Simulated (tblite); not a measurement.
**C5H11BOSi: geometry relaxation (part 1 of 2)**

System: C5H11BOSi, SMILES C=C(BO[SiH3])C1CC1.
Method: GFN2-xTB geometry optimisation, gas phase (tblite 0.8.0).

It belongs to a series of runs on one base structure; here: H on C replaced by cPr.

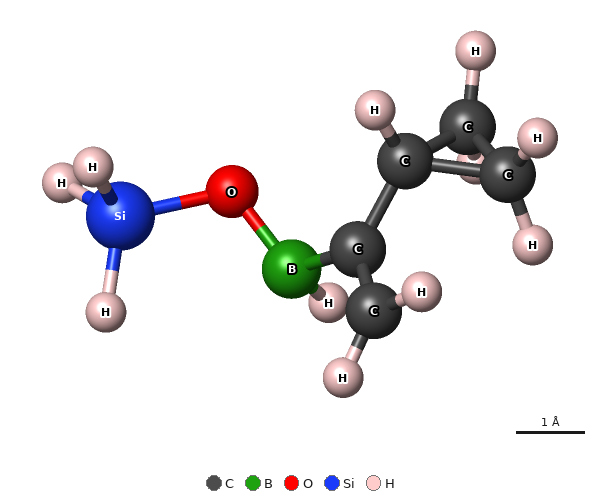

Fig. 1: The input geometry (ball-and-stick view, seen at a tilt). Bond lengths as drawn: B–C 1.58 Å, B–H 1.20 Å, B–O 1.48 Å, C–C 1.33 to 1.53 Å, C–H 1.08 to 1.13 Å, H–Si 1.45 to 1.49 Å and O–Si 1.70 Å.

Input file
```
{"job": {"kind": "relax", "xc": "GFN2-xTB", "basis": "xTB"}, "charge": 0, "multiplicity": 1}
C     -0.499700    -1.507100    -1.202400
C     -0.219200    -0.571300    -0.301100
B      1.007600    -0.701700     0.688000
O      1.758500     0.560800     0.887900
Si     3.359400     0.447700     0.323600
C     -1.112300     0.611600    -0.240600
C     -2.570000     0.189000    -0.086100
C     -1.867900     0.980800     0.987900
H      0.081900    -2.413300    -1.324900
H     -1.383200    -1.342200    -1.844800
H      0.734900    -1.267500     1.710400
H      3.399400     1.213800    -0.955500
H      3.736000    -0.924100     0.050800
H      4.333600     1.067000     1.252600
H     -0.926000     1.415800    -0.986700
H     -2.726900    -0.891100     0.208300
H     -3.241600     0.649600    -0.802600
H     -1.724700     0.424000     1.939300
H     -2.149700     2.067700     1.028400
```

The first line tells a small driver script what to run in tblite; the rest is the geometry in Å.

Run on 1 CPU thread, shared host.

Launch command:
```bash
OMP_NUM_THREADS=1 python <driver script> task.json out
```

Log
```
step      E/eV     max force
  0    -634.76941    4.188
  1    -635.33173    2.925
  2    -635.74691    2.155
  3    -635.84587    1.209
  4    -635.91924    0.467
  5    -635.94590    0.530
  6    -635.99030    0.582
  7    -636.02242    0.512
  8    -636.05404    0.519
  9    -636.08094    0.441
 10    -636.10855    0.480
 11    -636.13531    0.456
 12    -636.16377    0.350
 13    -636.18666    0.340
 14    -636.20585    0.344
 15    -636.22814    0.370
 16    -636.24942    0.363
 17    -636.26473    0.266
 18    -636.27550    0.191
 19    -636.28290    0.182
 20    -636.28938    0.187
 21    -636.29642    0.192
 22    -636.30259    0.190
 23    -636.30722    0.143
 24    -636.31034    0.121
 25    -636.31263    0.132
 26    -636.31465    0.114
 27    -636.31671    0.091
 28    -636.31824    0.099
 29    -636.31982    0.105
 30    -636.32172    0.135
 31    -636.32409    0.158
 32    -636.32631    0.120
 33    -636.32788    0.081
 34    -636.32898    0.079
 35    -636.33007    0.077
 36    -636.33142    0.103
 37    -636.33288    0.119
 38    -636.33420    0.088
 39    -636.33520    0.061
 40    -636.33587    0.054
 41    -636.33636    0.056
 42    -636.33680    0.047
 43    -636.33731    0.051
 44    -636.33780    0.054
 45    -636.33822    0.049
 46    -636.33851    0.048
 47    -636.33877    0.041
 48    -636.33907    0.041
 49    -636.33944    0.041
 50    -636.33979    0.049
 51    -636.34008    0.049
 52    -636.34035    0.047
 53    -636.34066    0.041
 54    -636.34097    0.038
 55    -636.34124    0.033
 56    -636.34144    0.035
 57    -636.34164    0.037
 58    -636.34190    0.042
 59    -636.34223    0.048
 60    -636.34260    0.043
 61    -636.34298    0.038
 62    -636.34338    0.042
 63    -636.34389    0.053
 64    -636.34464    0.074
 65    -636.34568    0.094
 66    -636.34701    0.140
 67    -636.34850    0.154
 68    -636.34996    0.121
 69    -636.35117    0.080
 70    -636.35204    0.075
 71    -636.35266    0.067
 72    -636.35320    0.100
 73    -636.35393    0.094
 74    -636.35508    0.082
 75    -636.35603    0.061
 76    -636.35662    0.056
 77    -636.35717    0.057
 78    -636.35773    0.060
 79    -636.35833    0.062
 80    -636.35890    0.072
 81    -636.35946    0.053
 82    -636.36008    0.058
 83    -636.36074    0.067
 84    -636.36145    0.078
 85    -636.36188    0.060
 86    -636.36223    0.037
 87    -636.36248    0.036
 88    -636.36266    0.031
 89    -636.36280    0.026
 90    -636.36296    0.039
 91    -636.36313    0.047
 92    -636.36329    0.036
 93    -636.36340    0.023
 94    -636.36349    0.022
 95    -636.36355    0.022
 96    -636.36361    0.020
 97    -636.36368    0.018
 98    -636.36376    0.019
 99    -636.36384    0.019
100    -636.36391    0.021
101    -636.36396    0.017
102    -636.36402    0.018
103    -636.36410    0.018
104    -636.36418    0.019
105    -636.36426    0.018
106    -636.36436    0.025
107    -636.36454    0.039
108    -636.36483    0.049
109    -636.36519    0.046
110    -636.36543    0.034
111    -636.36556    0.027
112    -636.36565    0.023
113    -636.36579    0.026
114    -636.36611    0.040
115    -636.36655    0.045
116    -636.36695    0.035
117    -636.36723    0.031
118    -636.36743    0.031
119    -636.36765    0.034
120    -636.36792    0.061
121    -636.36835    0.069
122    -636.36888    0.058
123    -636.36973    0.068
124    -636.37020    0.066
125    -636.37131    0.074
126    -636.37261    0.115
127    -636.37360    0.157
128    -636.37500    0.228
129    -636.37752    0.114
130    -636.37931    0.143
131    -636.38157    0.117
132    -636.38411    0.139
133    -636.38735    0.089
134    -636.38870    0.064
135    -636.38983    0.068
136    -636.39061    0.082
137    -636.39151    0.095
138    -636.39273    0.090
139    -636.39462    0.079
140    -636.39679    0.140
141    -636.39948    0.107
142    -636.40144    0.086
143    -636.40290    0.070
144    -636.40367    0.070
145    -636.40497    0.117
146    -636.40585    0.190
147    -636.40797    0.171
148    -636.40927    0.107
149    -636.41095    0.135
150    -636.41266    0.135
151    -636.41580    0.125
152    -636.41842    0.118
153    -636.42027    0.156
154    -636.41568    0.350
155    -636.42383    0.131
156    -636.42520    0.083
157    -636.42780    0.142
158    -636.43065    0.130
159    -636.43446    0.188
160    -636.43603    0.115
161    -636.43150    0.414
162    -636.43935    0.225
163    -636.44046    0.083
164    -636.44266    0.076
165    -636.44286    0.360
166    -636.44512    0.098
167    -636.44584    0.052
168    -636.44680    0.103
169    -636.44750    0.083
170    -636.44841    0.120
171    -636.44967    0.122
172    -636.45040    0.057
173    -636.45093    0.049
174    -636.45129    0.041
175    -636.45180    0.049
176    -636.45219    0.040
177    -636.45246    0.038
178    -636.45279    0.039
179    -636.45314    0.046
180    -636.45353    0.044
181    -636.45391    0.042
182    -636.45419    0.064
183    -636.45444    0.056
184    -636.45478    0.035
185    -636.45523    0.044
186    -636.45550    0.045
187    -636.45580    0.045
188    -636.45608    0.045
189    -636.45651    0.048
190    -636.45714    0.050
191    -636.45780    0.061
192    -636.45845    0.068
193    -636.45885    0.088
194    -636.45879    0.118
195    -636.46010    0.053
196    -636.46057    0.042
197    -636.46116    0.067
198    -636.46185    0.052
199    -636.46178    0.154
200    -636.46301    0.133
201    -636.46364    0.060
202    -636.46415    0.071
203    -636.46481    0.063
204    -636.46612    0.092
205    -636.46639    0.137
206    -636.46713    0.070
207    -636.46785    0.088
208    -636.46868    0.090
209    -636.46982    0.087
210    -636.47078    0.069
211    -636.47154    0.125
212    -636.47220    0.114
213    -636.47356    0.073
214    -636.47432    0.081
215    -636.47511    0.072
216    -636.47599    0.071
217    -636.47674    0.068
218    -636.47771    0.081
219    -636.47799    0.139
220    -636.47953    0.069
221    -636.48050    0.059
222    -636.48127    0.065
223    -636.48151    0.047
224    -636.48178    0.035
225    -636.48213    0.031
226    -636.48240    0.041
227    -636.48266    0.044
228    -636.48282    0.034
229    -636.48293    0.030
230    -636.48306    0.023
231    -636.48319    0.031
232    -636.48335    0.033
233    -636.48349    0.027
234    -636.48365    0.029
235    -636.48388    0.034
236    -636.48412    0.037
237    -636.48431    0.033
238    -636.48449    0.036
239    -636.48470    0.032
240    -636.48497    0.036
241    -636.48528    0.036
242    -636.48561    0.031
243    -636.48587    0.031
244    -636.48614    0.038
245    -636.48636    0.037
246    -636.48655    0.039
247    -636.48673    0.048
248    -636.48698    0.044
249    -636.48745    0.048
250    -636.48800    0.065
251    -636.48881    0.080
252    -636.48986    0.077
253    -636.49109    0.085
254    -636.49256    0.090
255    -636.49302    0.156
256    -636.49538    0.103
257    -636.49672    0.173
258    -636.49976    0.139
259    -636.50123    0.109
260    -636.50165    0.094
261    -636.50260    0.044
262    -636.50313    0.065
263    -636.50364    0.061
264    -636.50413    0.038
265    -636.50434    0.043
266    -636.50456    0.034
267    -636.50480    0.053
268    -636.50508    0.042
269    -636.50534    0.043
270    -636.50565    0.034
271    -636.50590    0.037
272    -636.50617    0.032
273    -636.50634    0.029
274    -636.50646    0.022
275    -636.50656    0.031
276    -636.50664    0.021
277    -636.50673    0.023
278    -636.50682    0.029
279    -636.50693    0.027
280    -636.50706    0.031
281    -636.50718    0.038
282    -636.50726    0.029
283    -636.50731    0.026
284    -636.50734    0.019
285    -636.50739    0.018
286    -636.50742    0.009
```

Trajectory as extended XYZ (Å, eV, eV/Å), 12 of the 287 frames kept, from step=0 to step=286
```
19
Properties=species:S:1:pos:R:3:forces:R:3 step=0 energy=-634.76941
C    -0.4997   -1.5071   -1.2024   -0.6920   0.0660  -0.5130
C    -0.2192   -0.5713   -0.3011    1.5230  -0.6490  -0.2940
B     1.0076   -0.7017    0.6880   -1.0120   3.6450   1.7960
O     1.7585    0.5608    0.8879    1.2920  -3.1650  -1.2690
Si    3.3594    0.4477    0.3236   -1.1950   1.2030   0.1800
C    -1.1123    0.6116   -0.2406   -0.5920  -0.2690  -0.4380
C    -2.5700    0.1890   -0.0861    0.3790  -0.5280   0.2020
C    -1.8679    0.9808    0.9879   -0.7240   0.8370   0.2700
H     0.0819   -2.4133   -1.3249   -0.1850   0.2610  -0.0520
H    -1.3832   -1.3422   -1.8448    0.6670  -0.4790   0.2190
H     0.7349   -1.2675    1.7104    0.8640  -0.3240  -0.5500
H     3.3994    1.2138   -0.9555   -0.0840  -0.2410   0.3520
H     3.7360   -0.9241    0.0508    0.0720  -0.3330   0.0070
H     4.3336    1.0670    1.2526   -0.5000  -0.1900  -0.0160
H    -0.9260    1.4158   -0.9867    0.0370  -0.6420   0.6940
H    -2.7269   -0.8911    0.2083   -0.0660   1.4230  -0.7640
H    -3.2416    0.6496   -0.8026   -0.2650  -0.2530   0.5390
H    -1.7247    0.4240    1.9393    0.0990   0.8760  -0.8400
H    -2.1497    2.0677    1.0284    0.3830  -1.2400   0.4750
19
Properties=species:S:1:pos:R:3:forces:R:3 step=26 energy=-636.31465
C    -0.3712   -1.5348   -1.1797    0.0130   0.0190  -0.0190
C    -0.2875   -0.5739   -0.2669   -0.0630   0.0270  -0.0150
B     0.8424   -0.6249    0.8456   -0.0580  -0.0830  -0.0520
O     2.0251   -0.0968    0.6384    0.0520  -0.0010   0.0380
Si    3.4829    0.4162    0.1977    0.0490  -0.0300  -0.0150
C    -1.2613    0.5669   -0.2829   -0.0210   0.0090  -0.0120
C    -2.7273    0.3105   -0.0794    0.0140   0.0140   0.0310
C    -1.9302    1.0071    0.9862    0.0120  -0.0350  -0.0250
H     0.3150   -2.3664   -1.1749    0.0080   0.0120  -0.0460
H    -1.1128   -1.5363   -1.9645   -0.0400   0.0110   0.0430
H     0.6515   -1.2198    1.8512    0.0020   0.0720   0.0610
H     3.4029    1.2852   -0.9805   -0.0570  -0.0030   0.0220
H     4.2290   -0.8059   -0.1051    0.0040   0.0270   0.0070
H     4.0170    1.1368    1.3536   -0.0120   0.0150  -0.0090
H    -1.0069    1.3422   -0.9988    0.0430   0.0090   0.0240
H    -3.0422   -0.7076    0.0974    0.0210   0.0350   0.0230
H    -3.4389    0.8930   -0.6500    0.0540  -0.0380   0.0410
H    -1.6874    0.4576    1.8845   -0.0680   0.0020  -0.0330
H    -2.1098    2.0601    1.1606    0.0460  -0.0630  -0.0640
19
Properties=species:S:1:pos:R:3:forces:R:3 step=52 energy=-636.34035
C    -0.3686   -1.5288   -1.2154    0.0060  -0.0050  -0.0150
C    -0.2620   -0.6047   -0.2681   -0.0270   0.0030  -0.0070
B     0.8342   -0.6391    0.8760   -0.0060  -0.0160  -0.0050
O     2.0699   -0.2431    0.6736    0.0120   0.0120  -0.0010
Si    3.4622    0.3956    0.1842    0.0120  -0.0030  -0.0130
C    -1.2270    0.5437   -0.2640   -0.0050   0.0090   0.0020
C    -2.6988    0.3078   -0.0831    0.0070  -0.0080  -0.0340
C    -1.9102    0.9899    0.9933    0.0020  -0.0050  -0.0030
H     0.3037   -2.3684   -1.2767    0.0340   0.0070   0.0310
H    -1.1418   -1.4912   -1.9684   -0.0070   0.0150   0.0000
H     0.5520   -1.0325    1.9561   -0.0150  -0.0100   0.0100
H     3.2598    1.2620   -0.9818   -0.0170  -0.0250   0.0150
H     4.3076   -0.7542   -0.1326   -0.0200   0.0100   0.0020
H     3.9570    1.1684    1.3256    0.0010   0.0070  -0.0190
H    -0.9457    1.3269   -0.9617   -0.0010   0.0010   0.0050
H    -3.0289   -0.7040    0.0953    0.0140  -0.0080   0.0000
H    -3.3930    0.8960   -0.6644   -0.0060   0.0030  -0.0060
H    -1.7113    0.4376    1.8982   -0.0080   0.0190   0.0090
H    -2.0689    2.0473    1.1465    0.0260  -0.0080   0.0300
19
Properties=species:S:1:pos:R:3:forces:R:3 step=78 energy=-636.35773
C    -0.2275   -1.4607   -1.2055    0.0010  -0.0140  -0.0060
C    -0.2001   -0.5715   -0.2206   -0.0360   0.0110   0.0030
B     0.8020   -0.6605    1.0007    0.0000  -0.0090   0.0030
O     2.0604   -0.2815    0.9077   -0.0450  -0.0210  -0.0030
Si    3.3161    0.3475    0.1100    0.0170  -0.0460  -0.0290
C    -1.1648    0.5759   -0.2297   -0.0170   0.0010   0.0230
C    -2.6430    0.3332   -0.1270   -0.0050   0.0100  -0.0120
C    -1.9038    0.9593    1.0172    0.0060   0.0160   0.0010
H     0.4553   -2.2939   -1.2318    0.0140   0.0000  -0.0130
H    -0.9424   -1.4054   -2.0128    0.0090   0.0160  -0.0140
H     0.4258   -1.0783    2.0391    0.0420  -0.0100   0.0420
H     2.9020    1.0292   -1.1178    0.0040   0.0140  -0.0250
H     4.1708   -0.8013   -0.1902   -0.0040   0.0320   0.0240
H     3.8894    1.2876    1.0706    0.0160   0.0090   0.0020
H    -0.8497    1.3893   -0.8774   -0.0050  -0.0200   0.0230
H    -2.9810   -0.6864   -0.0205    0.0230  -0.0010   0.0240
H    -3.3141    0.9532   -0.7029    0.0140   0.0030  -0.0220
H    -1.7411    0.3656    1.9035   -0.0200   0.0080  -0.0260
H    -2.0639    2.0081    1.2198   -0.0140   0.0000   0.0040
```

Run time: the GFN2-xTB geometry optimisation behind this (19 atoms in its input) took 3.6 s of wall time on one thread of Arm Neoverse N1, with a peak memory of 0.18 GiB. The machine was shared with other jobs, which can slow a run.
